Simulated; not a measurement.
**Single-point calculation, with input and output: WSe₃**

The run: single-point calculation of WSe₃ (Pm-3m, 4 atoms in the cell). Method and program: DFT PBEsol, scalar-relativistic, plane waves, PAW, spin-polarised.

Figures and captions count atoms from 1; the log counts them from 0 in places.

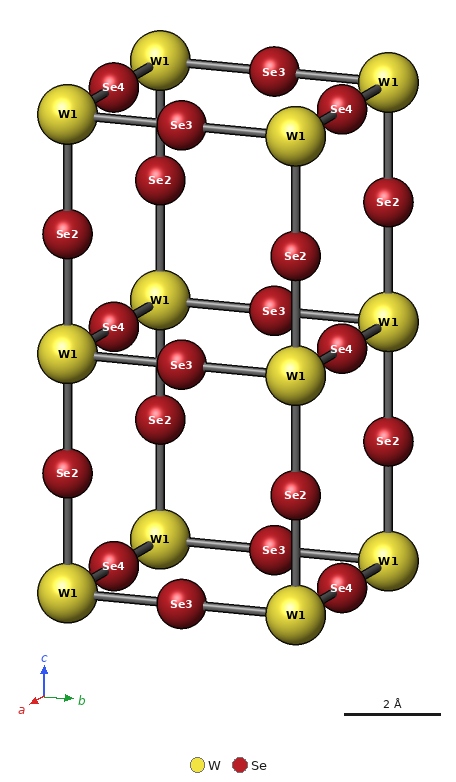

Fig. 1: The input geometry (ball-and-stick view of the cell of the calculation, repeated 1 × 1 × 2, seen slightly off an axis; atoms are numbered from 1 in the order of the input). Near neighbours in the crystal (not all of them lie inside the picture): W has 6 Se at 2.59 Å; Se has 2 W at 2.59 Å.

**The input**
```yaml
crystal:
  lattice:
    - [5.17643846, 0.0, 0.0]
    - [0.0, 5.17643846, 0.0]
    - [0.0, 0.0, 5.17643846]
  atoms:
    - { symbol: W, position: [0.0, 0.0, 0.0] }
    - { symbol: Se, position: [0.0, 0.0, 0.5] }
    - { symbol: Se, position: [0.0, 0.5, 0.0] }
    - { symbol: Se, position: [0.5, 0.0, 0.0] }
basis:
  ecutwfc: 420
kpoints:
  mp_grid: { grid: [4, 4, 4] }
hamiltonian:
  xc: pbesol
scf:
  occupations: { method: gaussian, width: 0.1 }
  lower_state_search: "off"
output:
  forces: true
  stress: true
  eigenvalues: true
  populations: true
magnetization:
  spin_polarized: true
```

Hardware: 2 threads of Intel Xeon (Granite Rapids), 192 GiB of memory available, shared host.

Launch command:
```bash
dft run input.yaml --threads 2 --pin off --max-ram 6144MiB --backend cpu --events-out ev --progress --plain --runs-dir out
```

**The program's output**
```
Engine: dft, x86_64-unknown-linux-gnu
Pseudopotentials: kind: paw
Pseudopotential: W, paw, valence charge 14, recommended cutoff 420 eV (normal), W.paw
Pseudopotential: Se, paw, valence charge 16, recommended cutoff 420 eV (normal), Se.paw
Functional definition: PBEsol
  exchange = pbesol_x
  correlation = pbesol_c
Crystal: 4 atoms, lattice volume = 138.705 Å³
Basis set: ecut = 420 eV, 2721 PW (Γ), exchange–correlation on 72×72×72 points (8 copies of the dense FFT grid, shifted against one another)
Bands: 38, of which v1, the nominal top of the filled ones, is band 31 counted from 1 (30 counted from 0)
Symmetry: 48 space group operations
Space group: Pm-3m (ITA 221), of the structure as read, at distance tolerance 5.2e-5 Å
k-points: 10 of 64
Non-local potential: W, projectors of the file, l = 0: 3, l = 1: 2, l = 2: 2, l = 3: 1
Non-local potential: Se, projectors of the file, l = 0: 2, l = 1: 2, l = 2: 3, l = 3: 1
PAW form: soft (Blöchl's): semilocal exchange-correlation on the pseudo side does not see the compensation charge
PAW frozen core: W, regenerated for the run's functional, and the local potential with it (the file was generated under x = pbe(κ = 0.804, μ = 0.2195149727645171), c = pbe(β = 0.06672455060314922))
PAW frozen core: Se, regenerated for the run's functional, and the local potential with it (the file was generated under x = pbe(κ = 0.804, μ = 0.2195149727645171), c = pbe(β = 0.06672455060314922))
PAW one-centre angular grid: W, 590 points (default); XC on 64 Gauss nodes
PAW one-centre angular grid: Se, 590 points (default); XC on 64 Gauss nodes
Initial density: superposition of atomic densities (chi_scale 0.1, normalization cell, long waves kept (reshape's long-wave potential 0.00 eV rms))
Initial wavefunctions: pseudopotential atomic-orbital guess
Functional: x = pbesol(κ = 0.804, μ = 0.12345679012345678), c = pbesol(β = 0.046)
iter 1 solved again at ethr=2.99e-3 eV; its pass at ethr=3.10e-3 eV (dr2=1.85e0 eV) is discarded
SCF iter   1: F=—  HF=-26527.728005 eV  |F-HF|=—  |Δ(HF+E_count)|=         —  Δρ=1.43e-2 (↑1.43e-2 ↓1.43e-2)  dr2=1.84e0  dr2_m=0.00e0  M=0.000 μB ∫|m|=0.000 μB  β_m=0.30  ethr=2.99e-3  ⟨swp⟩=1.0  Hψ=1856  notcnv=0
preconditioner: auto → Resta (q_TF=auto, 2.386 Å⁻¹)  ε∞=4.6  [insulator: Δε(μ)=0.538 eV  Ē_g=8.085 eV  σ=0.100 eV  W_gap=1.00  n_scr=26 (ndim 8)  ℏωp=15.4 eV  f_vac=0.251  D(μ)=0.00/eV (n_scr^D=0)  ε∞_Penn≈4.6]
spin=Collinear: Resta preconditioning applied to the charge; magnetization (m = ρ↑ − ρ↓) channel mixes plain (no charge-response kernel on spin).
SCF iter   2: F=—  HF=-26522.911059 eV  |F-HF|=—  |Δ(HF+E_count)|=    4.82e0  Δρ=5.16e-2 (↑5.16e-2 ↓4.09e-2)  dr2=7.86e0  dr2_m=2.12e0  M=6.286 μB ∫|m|=6.410 μB  ethr=2.97e-3  ⟨swp⟩=2.0  Hψ=506  notcnv=0
Mixer restart at iter 2: flushing history
SCF iter   3: F=—  HF=-26526.291409 eV  |F-HF|=—  |Δ(HF+E_count)|=         —  Δρ=2.46e-2 (↑1.81e-2 ↓2.46e-2)  dr2=2.88e0  dr2_m=3.52e-1  M=3.604 μB ∫|m|=3.699 μB  β_m=0.30  ethr=2.97e-3  ⟨swp⟩=3.5  Hψ=1349  notcnv=0  defer=1
preconditioner: auto → none  [metal: Δε(μ)=0.013 eV  Ē_g=7.981 eV  σ=0.100 eV  W_gap=0.07  n_scr=26 (ndim 8)  ℏωp=15.4 eV  f_vac=0.256  D(μ)=8.28/eV (n_scr^D=80)]
SCF iter   4: F=—  HF=-26527.457683 eV  |F-HF|=—  |Δ(HF+E_count)|=    1.17e0  Δρ=4.78e-2 (↑4.78e-2 ↓3.53e-2)  dr2=1.02e1  dr2_m=1.34e0  M=0.375 μB ∫|m|=0.573 μB  β_m=0.16  ethr=2.97e-3  ⟨swp⟩=3.0  Hψ=1235  notcnv=0  defer=27  recentre
SCF iter   5: F=—  HF=-26526.295941 eV  |F-HF|=—  |Δ(HF+E_count)|=    1.16e0  Δρ=2.25e-2 (↑2.25e-2 ↓2.16e-2)  dr2=1.46e-1  dr2_m=5.87e-1  M=2.105 μB ∫|m|=2.175 μB  β_m=0.12  ethr=2.97e-3  ⟨swp⟩=3.0  Hψ=1174  notcnv=0  defer=40
SCF iter   6: F=—  HF=-26526.573983 eV  |F-HF|=—  |Δ(HF+E_count)|=   2.78e-1  Δρ=2.02e-2 (↑2.02e-2 ↓1.93e-2)  dr2=6.69e-2  dr2_m=4.79e-1  M=1.489 μB ∫|m|=1.554 μB  β_m=0.27  ethr=2.36e-4  ⟨swp⟩=1.6  Hψ=839  notcnv=0  defer=37
SCF iter   7: F=—  HF=-26527.269269 eV  |F-HF|=—  |Δ(HF+E_count)|=   6.95e-1  Δρ=1.12e-2 (↑1.12e-2 ↓1.07e-2)  dr2=1.51e-1  dr2_m=1.32e-1  M=0.085 μB ∫|m|=0.232 μB  β_m=0.51  ethr=1.08e-4  ⟨swp⟩=2.0  Hψ=1432  notcnv=0  defer=37
SCF iter   8: F=—  HF=-26527.515026 eV  |F-HF|=—  |Δ(HF+E_count)|=   2.46e-1  Δρ=1.89e-2 (↑1.89e-2 ↓1.54e-2)  dr2=3.58e0  dr2_m=6.07e-2  M=-0.951 μB ∫|m|=0.970 μB  β_m=0.75  ethr=1.08e-4  ⟨swp⟩=3.1  Hψ=1579  notcnv=0  defer=36  recentre
SCF iter   9: F=—  HF=-26527.188473 eV  |F-HF|=—  |Δ(HF+E_count)|=   3.27e-1  Δρ=1.25e-2 (↑1.25e-2 ↓1.14e-2)  dr2=2.98e-2  dr2_m=1.77e-1  M=-0.309 μB ∫|m|=0.398 μB  β_m=0.66  ethr=1.08e-4  ⟨swp⟩=3.0  Hψ=1748  notcnv=0  defer=33
SCF iter  10: F=—  HF=-26527.365993 eV  |F-HF|=—  |Δ(HF+E_count)|=   1.78e-1  Δρ=7.55e-3 (↑5.29e-3 ↓7.55e-3)  dr2=6.10e-2  dr2_m=4.82e-2  M=-0.013 μB ∫|m|=0.156 μB  β_m=0.65  ethr=4.80e-5  ⟨swp⟩=2.5  Hψ=1271  notcnv=0  defer=32
SCF iter  11: F=—  HF=-26527.414376 eV  |F-HF|=—  |Δ(HF+E_count)|=   4.84e-2  Δρ=4.75e-3 (↑1.76e-3 ↓4.75e-3)  dr2=1.37e-1  dr2_m=4.30e-3  M=-0.000 μB ∫|m|=0.104 μB  β_m=0.82  ethr=4.80e-5  ⟨swp⟩=2.2  Hψ=1092  notcnv=0  defer=32
Mixer restart at iter 11: flushing history
SCF iter  12: F=—  HF=-26527.405640 eV  |F-HF|=—  |Δ(HF+E_count)|=         —  Δρ=1.68e-3 (↑1.68e-3 ↓1.68e-3)  dr2=4.01e-2  dr2_m=0.00e0  M=0.000 μB ∫|m|=0.000 μB  β_m=0.82  ethr=4.80e-5  ⟨swp⟩=6.3  Hψ=955  notcnv=0  defer=9
SCF iter  13: F=—  HF=-26527.558448 eV  |F-HF|=—  |Δ(HF+E_count)|=   1.53e-1  Δρ=1.14e-2 (↑1.14e-2 ↓1.14e-2)  dr2=1.97e0  dr2_m=0.00e0  M=0.000 μB ∫|m|=0.000 μB  β_m=0.46  ethr=4.80e-5  ⟨swp⟩=2.8  Hψ=862  notcnv=0  defer=16  recentre
SCF iter  14: F=—  HF=-26527.401062 eV  |F-HF|=—  |Δ(HF+E_count)|=   1.57e-1  Δρ=6.54e-4 (↑6.54e-4 ↓6.54e-4)  dr2=4.98e-3  dr2_m=0.00e0  M=0.000 μB ∫|m|=0.000 μB  β_m=0.26  ethr=4.80e-5  ⟨swp⟩=3.0  Hψ=761  notcnv=0  defer=16
SCF iter  15: F=—  HF=-26527.400652 eV  |F-HF|=—  |Δ(HF+E_count)|=   4.10e-4  Δρ=2.83e-4 (↑2.83e-4 ↓2.83e-4)  dr2=1.18e-3  dr2_m=0.00e0  M=0.000 μB ∫|m|=0.000 μB  β_m=0.47  ethr=8.04e-6  ⟨swp⟩=1.8  Hψ=473  notcnv=0  defer=12
SCF iter  16: F=—  HF=-26527.401263 eV  |F-HF|=—  |Δ(HF+E_count)|=   6.11e-4  Δρ=6.69e-4 (↑6.69e-4 ↓6.69e-4)  dr2=6.10e-3  dr2_m=0.00e0  M=0.000 μB ∫|m|=0.000 μB  β_m=0.56  ethr=1.90e-6  ⟨swp⟩=2.0  Hψ=406  notcnv=0  defer=12  recentre
SCF iter  17: F=—  HF=-26527.400493 eV  |F-HF|=—  |Δ(HF+E_count)|=   7.70e-4  Δρ=4.76e-5 (↑4.76e-5 ↓4.76e-5)  dr2=3.32e-5  dr2_m=0.00e0  M=0.000 μB ∫|m|=0.000 μB  β_m=0.64  ethr=1.90e-6  ⟨swp⟩=2.0  Hψ=423  notcnv=0  defer=12
SCF iter  18: F=—  HF=-26527.400485 eV  |F-HF|=—  |Δ(HF+E_count)|=   7.36e-6  Δρ=8.76e-6 (↑8.76e-6 ↓8.76e-6)  dr2=1.11e-6  dr2_m=0.00e0  M=0.000 μB ∫|m|=0.000 μB  β_m=0.68  ethr=5.35e-8  ⟨swp⟩=1.8  Hψ=400  notcnv=0  defer=10
SCF iter  19: F=-26527.400485 eV  HF=-26527.400485 eV  |F-HF|=9.46e-11  |Δ(HF+E_count)|=   1.09e-8  Δρ=7.39e-7 (↑7.39e-7 ↓7.39e-7)  dr2=1.42e-9  dr2_m=0.00e0  M=0.000 μB ∫|m|=0.000 μB  ethr=1.61e-10  ⟨swp⟩=7.5  Hψ=1575  notcnv=0
SCF 1 converged in 19 iterations: F = -26527.400485 eV  dr2 = 1.42e-9
  greatest PAW one-centre occupation: 1.000 electrons in one spin orbital (limit 2), on the Se atom at site 1 (counted from 0), in its partial waves of l = 2
```

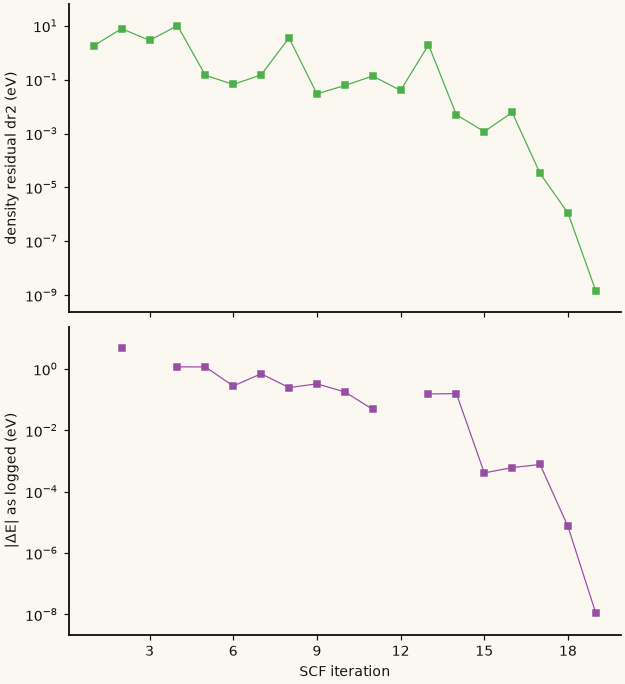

Fig. 2: Convergence of the self-consistent field: density residual dr2 and size of the energy change against the SCF iteration. The residual falls unevenly and jumps up by a factor of two or more 8 times on the way down.

```
SCF converged after 19 iterations
Magnetization: 0.0000 μB (31.0000 up, 31.0000 down)
Absolute magnetization: 0.0000 μB (∫|ρ↑−ρ↓|)
Spin contamination: 0.0000 ħ² per cell (⟨S²⟩ above its minimum at these occupations)
Per-site moments (μB) at R_I (Å): [(0.0, 1.067640432375), (0.0, 1.067640432375), (0.0, 1.067640432375), (0.0, 1.067640432375)]
Free energy (F): -26527.400485 eV
Harris-Foulkes:  -26527.400485 eV  (|F-HF|=9.46e-11)
Internal energy: -26527.399859 eV  (E = F + TS)
E sigma→0 (E₀):  -26527.400172 eV
Entropy (-TS):   -0.000626 eV (-0.157 meV/atom)
Fermi energy:    4.766927 eV
--- Per-component energies (eV) ---
  E_band       = -1642.090114
  E_kinetic    = 791.857070
  E_local      = -10764.163723  (includes V_loc(G=0)·N_el)
  E_nonlocal   = -1774.148187
  E_hartree    = 5050.826945
  E_xc         = -566.555838
  E_vxc        = -521.556264  (∫ρ·V_xc dr)
  E_paw        = -14040.351794  (= ΣΔE_a)
  E_vpaw       = 524.269177  (= ΣTr[D̂ρ^β])
  E_aug_tail   = -0.001819  (compensation charges beyond the density's cutoff)
  E_ewald      = -5228.109657
  E_core_change = 3.247143  (= ΣΔE_core)
  E_smearing   = -0.000626  (= −TS)
  E_closure    = -0.000000  (closes the sum)
  Σ components = -26527.400485   (vs F -26527.400485, Δ=0.00e0)
--- Forces (eV/Å), atoms counted from 1 ---
  atom   1  W     -0.00000000     0.00000000    -0.00000000
  atom   2  Se    -0.00000000    -0.00000000     0.00000000
  atom   3  Se    -0.00000000     0.00000000     0.00000000
  atom   4  Se     0.00000000    -0.00000000    -0.00000000
  max |Σ_I F_I| component: 1.52e-29 eV/Å
--- Stress (GPa, compression-positive) ---
       -9.654904      -0.000000       0.000000
        0.000000      -9.654904      -0.000000
        0.000000       0.000000      -9.654904
  P = ⅓ Tr σ = -9.6549 GPa (-96.549 kbar)
--- Band table (eV; the first three rows and the last of 20) ---
  k-point 0 ↑: bands = ["-70.7351", "-42.7822", "-42.7821", "-42.7821", "-42.7577", "-42.7577", "-42.7577", "-42.7561", "-42.7561", "-42.7561", "-42.7287", "-42.7287", "-42.7285", "-42.7285", "-42.7285", "-42.7280", "-34.8590", "-34.8590", "-34.8590", "-8.6527", "-7.5095", "-7.5095", "1.1606", "1.1606", "1.1606", "3.4381", "3.4381", "3.4381", "3.9505", "3.9505", "3.9505", "4.3784", "4.3784", "4.3784", "4.9487", "4.9487", "6.8168", "9.2496"]
  k-point 1 ↑: bands = ["-70.7351", "-42.7830", "-42.7822", "-42.7821", "-42.7577", "-42.7575", "-42.7575", "-42.7563", "-42.7563", "-42.7561", "-42.7287", "-42.7286", "-42.7285", "-42.7285", "-42.7285", "-42.7281", "-34.8589", "-34.8589", "-34.8576", "-8.4943", "-7.5141", "-7.5037", "0.2497", "1.2746", "1.2746", "2.5335", "2.5335", "3.1942", "3.4467", "3.7923", "4.2055", "4.2055", "4.9523", "5.2263", "5.2263", "5.7789", "8.7891", "10.1225"]
  k-point 2 ↑: bands = ["-70.7351", "-42.7840", "-42.7822", "-42.7821", "-42.7577", "-42.7569", "-42.7569", "-42.7569", "-42.7569", "-42.7561", "-42.7287", "-42.7285", "-42.7285", "-42.7285", "-42.7285", "-42.7283", "-34.8588", "-34.8588", "-34.8562", "-8.3156", "-7.5262", "-7.4980", "-0.5263", "1.5195", "1.5195", "1.9260", "1.9260", "2.8087", "3.4555", "3.6469", "4.2276", "4.2276", "4.9553", "5.8636", "5.9217", "5.9217", "10.8656", "11.4109"]
  k-point 9 ↓: bands = ["-70.7351", "-42.7840", "-42.7840", "-42.7840", "-42.7571", "-42.7571", "-42.7571", "-42.7568", "-42.7568", "-42.7568", "-42.7287", "-42.7285", "-42.7285", "-42.7285", "-42.7284", "-42.7284", "-34.8559", "-34.8559", "-34.8559", "-7.4807", "-7.4807", "-7.4807", "-1.8366", "0.0493", "0.0493", "0.8384", "0.8384", "0.8384", "5.1552", "5.1552", "5.1552", "5.9828", "5.9828", "5.9828", "9.5537", "10.6130", "10.6130", "10.6130"]
--- Löwdin populations: 4 sites ---
  site symbol       q [e]    m [muB]
     0      W     13.3557     0.0000
     1     Se     16.1609     0.0000
     2     Se     16.1609     0.0000
     3     Se     16.1609     0.0000
  spilling = 0.002608 (of n_electrons = 62.000000)
```

**Results in brief**

- outcome: converged
- space group (tolerance 0.01 Å): Pm-3m (221)
- electrons treated: 62
- free energy: −26527.4005 eV
- Fermi energy: 4.767 eV
- gap on the k-point mesh: none (metallic)
- net moment of the cell: 0.00 μB
- integrated absolute moment: 0.00 μB
- pressure: −9.65 GPa
- largest force (length of the vector): under 0.001 eV/Å
- wall time: 2.5 s (CPU time 4.5 s)
- peak memory: 0.5 GiB

**Remarks**

Warnings of the run: spin is on but no starting moments are given. Spin–orbit coupling is left out, which matters for W. The cell is under a tension of 9.7 GPa at this level, so it is not at its equilibrium volume.
